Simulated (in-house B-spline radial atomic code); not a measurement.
System: Hs⁴⁰⁺ in [Xe] 4f14. All runs are linear response, scalar-relativistic (spin-free X2C), without spin-orbit coupling, computed with an in-house B-spline radial code. Wanted, and plotted below: the lowest ¹P (full response) and ³P (Tamm-Dancoff) excitations, 5p→5d, by B3LYP, OLYP, PBE, PBE0, RPBE and TDHF.

The ¹P energy runs from 258.5 eV (OLYP) to 259.2 eV (B3LYP), the ³P energy from 223.1 eV (OLYP) to 224.3 eV (PBE). The gap between the two (full singlet less Tamm-Dancoff triplet) is smallest for PBE (34.6 eV) and largest for OLYP (35.4 eV). Spin-orbit splitting, absent here, is large and would split and mix these terms.

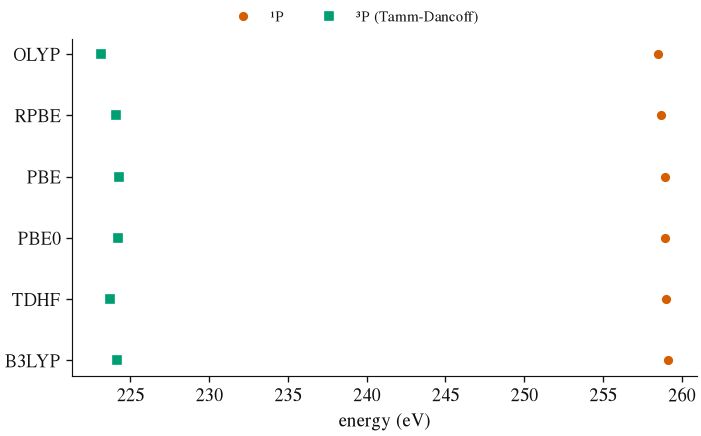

Cost: 6 timed runs behind this took 4.7 to 6.5 s of wall time each (median 5.3 s), on one thread of Arm Neoverse N1. The hosts were shared with other jobs, which can slow a run.
